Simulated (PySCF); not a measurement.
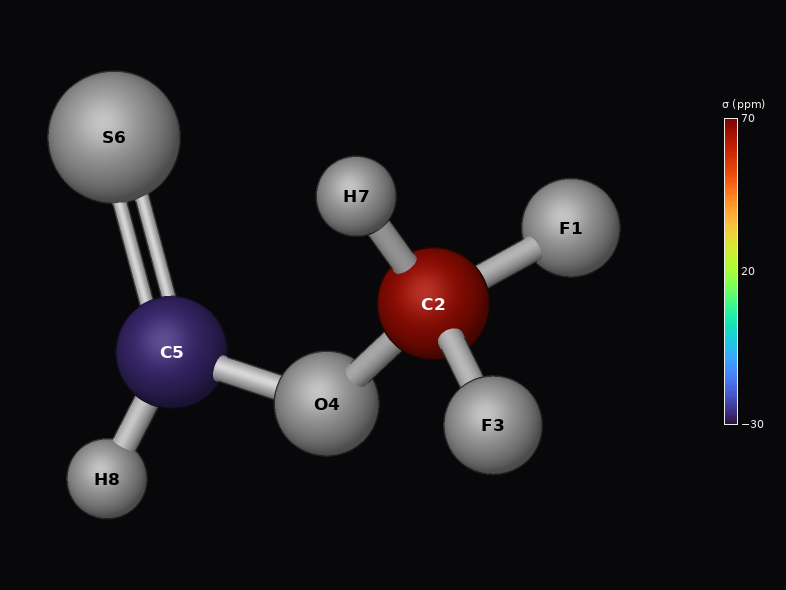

Atoms are coloured by their isotropic NMR shieldings (C only, the others grey). Geometry: a frame of a GFN2-xTB molecular-dynamics simulation, not a minimum. Level of theory: GIAO PBE0/pcSseg-1 NMR shielding, non-relativistic, gas phase (PySCF 2.14.0).

Give the isotropic NMR shieldings of the C atoms atom by atom.

```
atom  σ (ppm)
  C2     67.1
  C5    −27.0
```

Timing: the PBE0/pcSseg-1 NMR shielding run behind this (8 atoms in its input) took 6.7 s (wall time) on one thread of Intel Xeon Platinum 8375C, with a peak memory of 0.56 GiB. The host was shared, so the time is rough.
